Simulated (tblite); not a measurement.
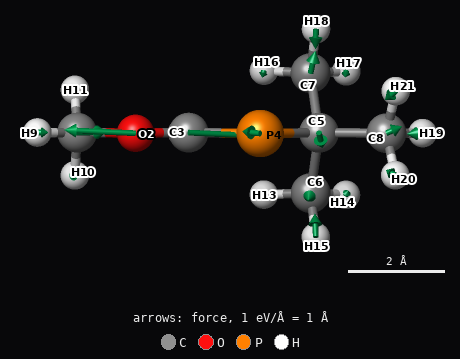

Starting geometry of C6H13OP with the computed forces as green arrows. Style: ball-and-stick. Shown face on.

Method: GFN2-xTB geometry optimisation, gas phase (tblite 0.8.0). 

> Is this structure relaxed? If not, where do the atoms go?

It isn't relaxed: the largest force vector, on the O atom, is 1.51 eV/Å. The final displacements follow the starting forces only in part (cosine between the two patterns 0.38). Over 25 geometry steps the energy falls by 1.95 kcal/mol. The largest moves after the best rigid fit, 0.073 Å, are those of H atoms. Largest moves by element: H 0.073 Å, C 0.046 Å, P 0.019 Å, O 0.017 Å. Some distances before and after: C–O 1.439 → 1.405 Å, C–O 1.330 → 1.358 Å, C–P 1.700 → 1.679 Å, C–C 1.546 → 1.528 Å. Bond angles that change, for instance: O–C–H 109.0° → 111.3°.
